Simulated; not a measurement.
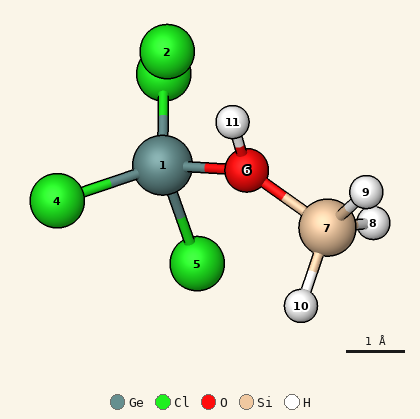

Figure 1. The input geometry (ball-and-stick view, seen at a tilt; atoms are numbered from 1 in the order of the input). Sticks mark near contacts.

## GeSiH₄Cl₄O: molecular dynamics (part 1 of 5)

System: GeSiH₄Cl₄O.
Method: RHF/def2-SVP.

It belongs to a series of runs on one base structure; here: dynamics from the highest image of the converged band. Figures and captions count atoms from 1; the log counts them from 0 in places.

## The input
```yaml
crystal:
  periodic: [false, false, false]
  atoms:
    - { symbol: Ge, position_ang: [-0.198536, 0.063122, -0.295812] }
    - { symbol: Cl, position_ang: [-0.420596, 1.039138, 2.35202] }
    - { symbol: Cl, position_ang: [1.506241, -0.9919, 0.361706] }
    - { symbol: Cl, position_ang: [-0.008144, 2.077912, -0.893182] }
    - { symbol: Cl, position_ang: [-0.738444, -0.953601, -2.134973] }
    - { symbol: O, position_ang: [-1.773521, -0.365362, 0.566358] }
    - { symbol: Si, position_ang: [-3.249861, -1.210388, 0.217212] }
    - { symbol: H, position_ang: [-2.905878, -2.601217, -0.095855] }
    - { symbol: H, position_ang: [-4.008245, -1.089918, 1.469491] }
    - { symbol: H, position_ang: [-3.904215, -0.521289, -0.900268] }
    - { symbol: H, position_ang: [-1.562901, 0.120704, 1.500704] }
basis:
  gaussian: { orbitals: def2-SVP }
hamiltonian:
  xc: hf
md:
  timestep: 0.5
  n_steps: 200
  ensemble: nve
  temperature: 100.0
  initial_velocities: maxwell_boltzmann
  seed: 7278
```

Hardware: 4 threads of Arm Neoverse V2, 24 GiB of memory available, shared host.

Command:
```bash
dft run input.yaml --threads 4 --pin off --max-ram 5120MiB --backend cpu --events-out ev --progress --plain --runs-dir out
```

## Log
```
Engine: dft, aarch64-unknown-linux-gnu
Functional definition: HF
  exchange = exact_x
  correlation = 0
1542 factors; integrals over basis functions are off by at most 5.5e-4 eV
mean field evaluation 1: about -116424.8127 eV, gradient 3.5e1 eV
mean field evaluation 2: about -116424.8699 eV, gradient 3.5e1 eV
mean field evaluation 4: about -116428.1097 eV, gradient 3.2e0 eV
mean field evaluation 8: about -116428.1462 eV, gradient 2.3e-4 eV
mean field -116428.14615447 eV, -4278.6554533447 hartree, gradient 3.0e-5 eV, S^2 0.000000; 0 other end points of the search recorded, 0 dependent functions left out
the calculation of the forces begins
reference -116428.14615447 eV, -4278.6554533447 hartree; 63, 63 occupied and 93, 93 virtual orbitals, 1542 factors
md step     0: t =     0.00 fs  T =   100.0 K  F+E_penalty+E_count = -116428.14615447 eV  E_kin = 0.116334 eV  conserved = -116428.02982047 eV  (35 SCF iters)
these checks for a lower state are left out or cut short: starts, cluster_reference, orbital_swaps, neighbouring_geometries, increment
1542 factors; integrals over basis functions are off by at most 5.6e-4 eV
mean field evaluation 16: about -116428.1455 eV, gradient 4.2e-3 eV
mean field -116428.14548070 eV, -4278.6554285842 hartree, gradient 6.4e-5 eV, S^2 0.000000; 0 other end points of the search recorded, 0 dependent functions left out
the calculation of the forces begins
reference -116428.14548070 eV, -4278.6554285842 hartree; 63, 63 occupied and 93, 93 virtual orbitals, 1542 factors
md step     1: t =     0.50 fs  T =    99.4 K  F+E_penalty+E_count = -116428.14548070 eV  E_kin = 0.115666 eV  conserved = -116428.02981480 eV  (36 SCF iters)
[... from here on the SCF iterations and repeated set-up lines of each step are left out, up to the last step ...]
md step     2: t =     1.00 fs  T =    97.6 K  F+E_penalty+E_count = -116428.14337259 eV  E_kin = 0.113572 eV  conserved = -116428.02980049 eV  (36 SCF iters)
md step     3: t =     1.50 fs  T =    94.8 K  F+E_penalty+E_count = -116428.14005267 eV  E_kin = 0.110273 eV  conserved = -116428.02977940 eV  (37 SCF iters)
md step     4: t =     2.00 fs  T =    91.2 K  F+E_penalty+E_count = -116428.13585135 eV  E_kin = 0.106096 eV  conserved = -116428.02975491 eV  (36 SCF iters)
md step     5: t =     2.50 fs  T =    87.2 K  F+E_penalty+E_count = -116428.13115324 eV  E_kin = 0.101422 eV  conserved = -116428.02973075 eV  (36 SCF iters)
md step     6: t =     3.00 fs  T =    83.1 K  F+E_penalty+E_count = -116428.12633790 eV  E_kin = 0.096627 eV  conserved = -116428.02971063 eV  (36 SCF iters)
md step     7: t =     3.50 fs  T =    79.1 K  F+E_penalty+E_count = -116428.12172415 eV  E_kin = 0.092027 eV  conserved = -116428.02969668 eV  (37 SCF iters)
md step     8: t =     4.00 fs  T =    75.5 K  F+E_penalty+E_count = -116428.11753128 eV  E_kin = 0.087841 eV  conserved = -116428.02969018 eV  (36 SCF iters)
md step     9: t =     4.50 fs  T =    72.4 K  F+E_penalty+E_count = -116428.11386026 eV  E_kin = 0.084169 eV  conserved = -116428.02969103 eV  (36 SCF iters)
md step    10: t =     5.00 fs  T =    69.6 K  F+E_penalty+E_count = -116428.11069805 eV  E_kin = 0.081001 eV  conserved = -116428.02969710 eV  (36 SCF iters)
md step    11: t =     5.50 fs  T =    67.3 K  F+E_penalty+E_count = -116428.10794497 eV  E_kin = 0.078239 eV  conserved = -116428.02970617 eV  (36 SCF iters)
md step    12: t =     6.00 fs  T =    65.1 K  F+E_penalty+E_count = -116428.10545327 eV  E_kin = 0.075738 eV  conserved = -116428.02971522 eV  (36 SCF iters)
md step    13: t =     6.50 fs  T =    63.1 K  F+E_penalty+E_count = -116428.10307284 eV  E_kin = 0.073351 eV  conserved = -116428.02972181 eV  (36 SCF iters)
md step    14: t =     7.00 fs  T =    61.0 K  F+E_penalty+E_count = -116428.10069177 eV  E_kin = 0.070968 eV  conserved = -116428.02972388 eV  (36 SCF iters)
md step    15: t =     7.50 fs  T =    58.9 K  F+E_penalty+E_count = -116428.09826670 eV  E_kin = 0.068546 eV  conserved = -116428.02972067 eV  (36 SCF iters)
md step    16: t =     8.00 fs  T =    56.8 K  F+E_penalty+E_count = -116428.09583638 eV  E_kin = 0.066124 eV  conserved = -116428.02971258 eV  (37 SCF iters)
md step    17: t =     8.50 fs  T =    54.9 K  F+E_penalty+E_count = -116428.09351796 eV  E_kin = 0.063817 eV  conserved = -116428.02970058 eV  (36 SCF iters)
md step    18: t =     9.00 fs  T =    53.1 K  F+E_penalty+E_count = -116428.09148912 eV  E_kin = 0.061803 eV  conserved = -116428.02968655 eV  (37 SCF iters)
md step    19: t =     9.50 fs  T =    51.8 K  F+E_penalty+E_count = -116428.08995911 eV  E_kin = 0.060287 eV  conserved = -116428.02967250 eV  (36 SCF iters)
md step    20: t =    10.00 fs  T =    51.1 K  F+E_penalty+E_count = -116428.08913685 eV  E_kin = 0.059477 eV  conserved = -116428.02965987 eV  (37 SCF iters)
md step    21: t =    10.50 fs  T =    51.2 K  F+E_penalty+E_count = -116428.08920479 eV  E_kin = 0.059554 eV  conserved = -116428.02965033 eV  (36 SCF iters)
md step    22: t =    11.00 fs  T =    52.1 K  F+E_penalty+E_count = -116428.09030077 eV  E_kin = 0.060657 eV  conserved = -116428.02964356 eV  (36 SCF iters)
md step    23: t =    11.50 fs  T =    54.1 K  F+E_penalty+E_count = -116428.09251916 eV  E_kin = 0.062880 eV  conserved = -116428.02963872 eV  (36 SCF iters)
md step    24: t =    12.00 fs  T =    57.0 K  F+E_penalty+E_count = -116428.09592628 eV  E_kin = 0.066292 eV  conserved = -116428.02963383 eV  (36 SCF iters)
md step    25: t =    12.50 fs  T =    61.0 K  F+E_penalty+E_count = -116428.10059101 eV  E_kin = 0.070964 eV  conserved = -116428.02962682 eV  (36 SCF iters)
md step    26: t =    13.00 fs  T =    66.2 K  F+E_penalty+E_count = -116428.10662117 eV  E_kin = 0.077006 eV  conserved = -116428.02961560 eV  (36 SCF iters)
md step    27: t =    13.50 fs  T =    72.7 K  F+E_penalty+E_count = -116428.11419756 eV  E_kin = 0.084598 eV  conserved = -116428.02959925 eV  (36 SCF iters)
md step    28: t =    14.00 fs  T =    80.8 K  F+E_penalty+E_count = -116428.12359165 eV  E_kin = 0.094012 eV  conserved = -116428.02957930 eV  (35 SCF iters)
md step    29: t =    14.50 fs  T =    90.8 K  F+E_penalty+E_count = -116428.13515138 eV  E_kin = 0.105591 eV  conserved = -116428.02956051 eV  (35 SCF iters)
md step    30: t =    15.00 fs  T =   102.9 K  F+E_penalty+E_count = -116428.14923863 eV  E_kin = 0.119688 eV  conserved = -116428.02955077 eV  (35 SCF iters)
md step    31: t =    15.50 fs  T =   117.4 K  F+E_penalty+E_count = -116428.16610778 eV  E_kin = 0.136543 eV  conserved = -116428.02956511 eV  (35 SCF iters)
md step    32: t =    16.00 fs  T =   134.2 K  F+E_penalty+E_count = -116428.18570456 eV  E_kin = 0.156083 eV  conserved = -116428.02962155 eV  (35 SCF iters)
md step    33: t =    16.50 fs  T =   152.7 K  F+E_penalty+E_count = -116428.20740993 eV  E_kin = 0.177670 eV  conserved = -116428.02974016 eV  (35 SCF iters)
md step    34: t =    17.00 fs  T =   171.8 K  F+E_penalty+E_count = -116428.22977499 eV  E_kin = 0.199842 eV  conserved = -116428.02993270 eV  (35 SCF iters)
md step    35: t =    17.50 fs  T =   189.3 K  F+E_penalty+E_count = -116428.25038753 eV  E_kin = 0.220200 eV  conserved = -116428.03018763 eV  (35 SCF iters)
md step    36: t =    18.00 fs  T =   202.6 K  F+E_penalty+E_count = -116428.26609751 eV  E_kin = 0.235647 eV  conserved = -116428.03045033 eV  (35 SCF iters)
md step    37: t =    18.50 fs  T =   209.1 K  F+E_penalty+E_count = -116428.27386938 eV  E_kin = 0.243256 eV  conserved = -116428.03061379 eV  (35 SCF iters)
md step    38: t =    19.00 fs  T =   207.9 K  F+E_penalty+E_count = -116428.27235346 eV  E_kin = 0.241807 eV  conserved = -116428.03054664 eV  (35 SCF iters)
md step    39: t =    19.50 fs  T =   200.8 K  F+E_penalty+E_count = -116428.26372502 eV  E_kin = 0.233553 eV  conserved = -116428.03017228 eV  (35 SCF iters)
md step    40: t =    20.00 fs  T =   193.4 K  F+E_penalty+E_count = -116428.25458884 eV  E_kin = 0.225011 eV  conserved = -116428.02957802 eV  (37 SCF iters)
md step    41: t =    20.50 fs  T =   193.8 K  F+E_penalty+E_count = -116428.25446091 eV  E_kin = 0.225417 eV  conserved = -116428.02904420 eV  (36 SCF iters)
md step    42: t =    21.00 fs  T =   208.6 K  F+E_penalty+E_count = -116428.27154535 eV  E_kin = 0.242644 eV  conserved = -116428.02890158 eV  (36 SCF iters)
md step    43: t =    21.50 fs  T =   239.5 K  F+E_penalty+E_count = -116428.30794815 eV  E_kin = 0.278667 eV  conserved = -116428.02928121 eV  (36 SCF iters)
md step    44: t =    22.00 fs  T =   281.8 K  F+E_penalty+E_count = -116428.35782712 eV  E_kin = 0.327824 eV  conserved = -116428.03000325 eV  (35 SCF iters)
md step    45: t =    22.50 fs  T =   326.1 K  F+E_penalty+E_count = -116428.41006508 eV  E_kin = 0.379351 eV  conserved = -116428.03071400 eV  (35 SCF iters)
md step    46: t =    23.00 fs  T =   363.1 K  F+E_penalty+E_count = -116428.45351247 eV  E_kin = 0.422381 eV  conserved = -116428.03113131 eV  (35 SCF iters)
md step    47: t =    23.50 fs  T =   386.9 K  F+E_penalty+E_count = -116428.48130843 eV  E_kin = 0.450138 eV  conserved = -116428.03117033 eV  (35 SCF iters)
md step    48: t =    24.00 fs  T =   396.7 K  F+E_penalty+E_count = -116428.49241225 eV  E_kin = 0.461451 eV  conserved = -116428.03096128 eV  (35 SCF iters)
md step    49: t =    24.50 fs  T =   395.3 K  F+E_penalty+E_count = -116428.49040105 eV  E_kin = 0.459865 eV  conserved = -116428.03053604 eV  (36 SCF iters)
md step    50: t =    25.00 fs  T =   388.3 K  F+E_penalty+E_count = -116428.48174483 eV  E_kin = 0.451671 eV  conserved = -116428.03007419 eV  (35 SCF iters)
md step    51: t =    25.50 fs  T =   381.6 K  F+E_penalty+E_count = -116428.47361032 eV  E_kin = 0.443944 eV  conserved = -116428.02966649 eV  (36 SCF iters)
md step    52: t =    26.00 fs  T =   380.8 K  F+E_penalty+E_count = -116428.47242515 eV  E_kin = 0.443054 eV  conserved = -116428.02937106 eV  (36 SCF iters)
md step    53: t =    26.50 fs  T =   390.0 K  F+E_penalty+E_count = -116428.48288821 eV  E_kin = 0.453662 eV  conserved = -116428.02922640 eV  (36 SCF iters)
md step    54: t =    27.00 fs  T =   410.9 K  F+E_penalty+E_count = -116428.50731049 eV  E_kin = 0.478049 eV  conserved = -116428.02926138 eV  (36 SCF iters)
md step    55: t =    27.50 fs  T =   443.3 K  F+E_penalty+E_count = -116428.54514937 eV  E_kin = 0.515653 eV  conserved = -116428.02949635 eV  (35 SCF iters)
md step    56: t =    28.00 fs  T =   483.8 K  F+E_penalty+E_count = -116428.59272274 eV  E_kin = 0.562789 eV  conserved = -116428.02993373 eV  (35 SCF iters)
md step    57: t =    28.50 fs  T =   526.7 K  F+E_penalty+E_count = -116428.64325925 eV  E_kin = 0.612724 eV  conserved = -116428.03053542 eV  (35 SCF iters)
md step    58: t =    29.00 fs  T =   564.3 K  F+E_penalty+E_count = -116428.68763631 eV  E_kin = 0.656447 eV  conserved = -116428.03118938 eV  (35 SCF iters)
md step    59: t =    29.50 fs  T =   588.5 K  F+E_penalty+E_count = -116428.71627400 eV  E_kin = 0.684594 eV  conserved = -116428.03168049 eV  (35 SCF iters)
md step    60: t =    30.00 fs  T =   593.8 K  F+E_penalty+E_count = -116428.72246983 eV  E_kin = 0.690737 eV  conserved = -116428.03173280 eV  (35 SCF iters)
md step    61: t =    30.50 fs  T =   580.5 K  F+E_penalty+E_count = -116428.70650319 eV  E_kin = 0.675355 eV  conserved = -116428.03114866 eV  (37 SCF iters)
md step    62: t =    31.00 fs  T =   557.2 K  F+E_penalty+E_count = -116428.67826455 eV  E_kin = 0.648221 eV  conserved = -116428.03004400 eV  (35 SCF iters)
md step    63: t =    31.50 fs  T =   538.2 K  F+E_penalty+E_count = -116428.65506426 eV  E_kin = 0.626101 eV  conserved = -116428.02896310 eV  (35 SCF iters)
md step    64: t =    32.00 fs  T =   537.0 K  F+E_penalty+E_count = -116428.65334092 eV  E_kin = 0.624746 eV  conserved = -116428.02859456 eV  (35 SCF iters)
md step    65: t =    32.50 fs  T =   558.2 K  F+E_penalty+E_count = -116428.67862710 eV  E_kin = 0.649424 eV  conserved = -116428.02920308 eV  (35 SCF iters)
md step    66: t =    33.00 fs  T =   594.3 K  F+E_penalty+E_count = -116428.72176180 eV  E_kin = 0.691381 eV  conserved = -116428.03038084 eV  (35 SCF iters)
md step    67: t =    33.50 fs  T =   630.4 K  F+E_penalty+E_count = -116428.76477099 eV  E_kin = 0.733347 eV  conserved = -116428.03142391 eV  (35 SCF iters)
md step    68: t =    34.00 fs  T =   652.7 K  F+E_penalty+E_count = -116428.79122041 eV  E_kin = 0.759344 eV  conserved = -116428.03187629 eV  (35 SCF iters)
md step    69: t =    34.50 fs  T =   654.7 K  F+E_penalty+E_count = -116428.79329910 eV  E_kin = 0.761590 eV  conserved = -116428.03170949 eV  (35 SCF iters)
md step    70: t =    35.00 fs  T =   637.4 K  F+E_penalty+E_count = -116428.77270723 eV  E_kin = 0.741553 eV  conserved = -116428.03115380 eV  (35 SCF iters)
md step    71: t =    35.50 fs  T =   607.7 K  F+E_penalty+E_count = -116428.73746675 eV  E_kin = 0.706992 eV  conserved = -116428.03047489 eV  (35 SCF iters)
md step    72: t =    36.00 fs  T =   574.2 K  F+E_penalty+E_count = -116428.69789164 eV  E_kin = 0.668027 eV  conserved = -116428.02986458 eV  (35 SCF iters)
md step    73: t =    36.50 fs  T =   545.1 K  F+E_penalty+E_count = -116428.66353124 eV  E_kin = 0.634109 eV  conserved = -116428.02942185 eV  (36 SCF iters)
md step    74: t =    37.00 fs  T =   526.3 K  F+E_penalty+E_count = -116428.64144473 eV  E_kin = 0.612259 eV  conserved = -116428.02918616 eV  (36 SCF iters)
md step    75: t =    37.50 fs  T =   521.1 K  F+E_penalty+E_count = -116428.63543077 eV  E_kin = 0.606262 eV  conserved = -116428.02916886 eV  (36 SCF iters)
md step    76: t =    38.00 fs  T =   529.9 K  F+E_penalty+E_count = -116428.64577086 eV  E_kin = 0.616401 eV  conserved = -116428.02936985 eV  (36 SCF iters)
md step    77: t =    38.50 fs  T =   549.7 K  F+E_penalty+E_count = -116428.66927433 eV  E_kin = 0.639451 eV  conserved = -116428.02982370 eV  (36 SCF iters)
md step    78: t =    39.00 fs  T =   575.0 K  F+E_penalty+E_count = -116428.69934327 eV  E_kin = 0.668942 eV  conserved = -116428.03040097 eV  (35 SCF iters)
md step    79: t =    39.50 fs  T =   598.2 K  F+E_penalty+E_count = -116428.72698557 eV  E_kin = 0.695933 eV  conserved = -116428.03105262 eV  (35 SCF iters)
md step    80: t =    40.00 fs  T =   610.9 K  F+E_penalty+E_count = -116428.74228301 eV  E_kin = 0.710687 eV  conserved = -116428.03159642 eV  (35 SCF iters)
md step    81: t =    40.50 fs  T =   606.5 K  F+E_penalty+E_count = -116428.73736167 eV  E_kin = 0.705585 eV  conserved = -116428.03177652 eV  (35 SCF iters)
md step    82: t =    41.00 fs  T =   583.6 K  F+E_penalty+E_count = -116428.71028527 eV  E_kin = 0.678921 eV  conserved = -116428.03136472 eV  (36 SCF iters)
md step    83: t =    41.50 fs  T =   548.3 K  F+E_penalty+E_count = -116428.66823857 eV  E_kin = 0.637865 eV  conserved = -116428.03037364 eV  (35 SCF iters)
md step    84: t =    42.00 fs  T =   513.8 K  F+E_penalty+E_count = -116428.62692234 eV  E_kin = 0.597705 eV  conserved = -116428.02921732 eV  (35 SCF iters)
md step    85: t =    42.50 fs  T =   494.7 K  F+E_penalty+E_count = -116428.60403720 eV  E_kin = 0.575465 eV  conserved = -116428.02857229 eV  (35 SCF iters)
md step    86: t =    43.00 fs  T =   499.0 K  F+E_penalty+E_count = -116428.60931764 eV  E_kin = 0.580455 eV  conserved = -116428.02886280 eV  (35 SCF iters)
md step    87: t =    43.50 fs  T =   523.1 K  F+E_penalty+E_count = -116428.63840494 eV  E_kin = 0.608528 eV  conserved = -116428.02987715 eV  (35 SCF iters)
md step    88: t =    44.00 fs  T =   554.4 K  F+E_penalty+E_count = -116428.67588104 eV  E_kin = 0.644914 eV  conserved = -116428.03096659 eV  (35 SCF iters)
md step    89: t =    44.50 fs  T =   578.6 K  F+E_penalty+E_count = -116428.70473368 eV  E_kin = 0.673151 eV  conserved = -116428.03158299 eV  (35 SCF iters)
md step    90: t =    45.00 fs  T =   587.2 K  F+E_penalty+E_count = -116428.71468935 eV  E_kin = 0.683110 eV  conserved = -116428.03157965 eV  (29 SCF iters)
md step    91: t =    45.50 fs  T =   579.1 K  F+E_penalty+E_count = -116428.70484666 eV  E_kin = 0.673721 eV  conserved = -116428.03112579 eV  (29 SCF iters)
md step    92: t =    46.00 fs  T =   559.6 K  F+E_penalty+E_count = -116428.68147892 eV  E_kin = 0.650992 eV  conserved = -116428.03048646 eV  (29 SCF iters)
md step    93: t =    46.50 fs  T =   536.6 K  F+E_penalty+E_count = -116428.65412751 eV  E_kin = 0.624255 eV  conserved = -116428.02987285 eV  (29 SCF iters)
md step    94: t =    47.00 fs  T =   518.2 K  F+E_penalty+E_count = -116428.63226945 eV  E_kin = 0.602863 eV  conserved = -116428.02940634 eV  (29 SCF iters)
md step    95: t =    47.50 fs  T =   510.7 K  F+E_penalty+E_count = -116428.62326719 eV  E_kin = 0.594128 eV  conserved = -116428.02913953 eV  (29 SCF iters)
md step    96: t =    48.00 fs  T =   517.7 K  F+E_penalty+E_count = -116428.63139130 eV  E_kin = 0.602303 eV  conserved = -116428.02908799 eV  (29 SCF iters)
md step    97: t =    48.50 fs  T =   540.0 K  F+E_penalty+E_count = -116428.65747313 eV  E_kin = 0.628220 eV  conserved = -116428.02925302 eV  (29 SCF iters)
md step    98: t =    49.00 fs  T =   575.3 K  F+E_penalty+E_count = -116428.69886021 eV  E_kin = 0.669234 eV  conserved = -116428.02962602 eV  (29 SCF iters)
md step    99: t =    49.50 fs  T =   618.4 K  F+E_penalty+E_count = -116428.74959443 eV  E_kin = 0.719413 eV  conserved = -116428.03018115 eV  (29 SCF iters)
md step   100: t =    50.00 fs  T =   662.0 K  F+E_penalty+E_count = -116428.80097016 eV  E_kin = 0.770125 eV  conserved = -116428.03084493 eV  (29 SCF iters)
md step   101: t =    50.50 fs  T =   697.5 K  F+E_penalty+E_count = -116428.84287304 eV  E_kin = 0.811412 eV  conserved = -116428.03146141 eV  (29 SCF iters)
md step   102: t =    51.00 fs  T =   717.4 K  F+E_penalty+E_count = -116428.86633914 eV  E_kin = 0.834552 eV  conserved = -116428.03178709 eV  (29 SCF iters)
md step   103: t =    51.50 fs  T =   718.4 K  F+E_penalty+E_count = -116428.86731991 eV  E_kin = 0.835758 eV  conserved = -116428.03156204 eV  (29 SCF iters)
md step   104: t =    52.00 fs  T =   704.6 K  F+E_penalty+E_count = -116428.85041585 eV  E_kin = 0.819715 eV  conserved = -116428.03070114 eV  (29 SCF iters)
md step   105: t =    52.50 fs  T =   687.8 K  F+E_penalty+E_count = -116428.82970516 eV  E_kin = 0.800195 eV  conserved = -116428.02950985 eV  (29 SCF iters)
md step   106: t =    53.00 fs  T =   683.5 K  F+E_penalty+E_count = -116428.82374189 eV  E_kin = 0.795089 eV  conserved = -116428.02865254 eV  (30 SCF iters)
md step   107: t =    53.50 fs  T =   702.2 K  F+E_penalty+E_count = -116428.84558989 eV  E_kin = 0.816888 eV  conserved = -116428.02870223 eV  (29 SCF iters)
md step   108: t =    54.00 fs  T =   743.4 K  F+E_penalty+E_count = -116428.89448445 eV  E_kin = 0.864852 eV  conserved = -116428.02963256 eV  (29 SCF iters)
md step   109: t =    54.50 fs  T =   795.4 K  F+E_penalty+E_count = -116428.95620617 eV  E_kin = 0.925366 eV  conserved = -116428.03084053 eV  (29 SCF iters)
md step   110: t =    55.00 fs  T =   842.5 K  F+E_penalty+E_count = -116429.01184291 eV  E_kin = 0.980165 eV  conserved = -116428.03167769 eV  (28 SCF iters)
md step   111: t =    55.50 fs  T =   873.1 K  F+E_penalty+E_count = -116429.04757125 eV  E_kin = 1.015699 eV  conserved = -116428.03187181 eV  (28 SCF iters)
md step   112: t =    56.00 fs  T =   883.4 K  F+E_penalty+E_count = -116429.05920308 eV  E_kin = 1.027675 eV  conserved = -116428.03152822 eV  (28 SCF iters)
```

Time and hardware: the run behind this (11 atoms in its input) needed 9.9 min (wall time) on 4 threads of Arm Neoverse V2. The machine was shared, so the time is rough. The program was a development build.
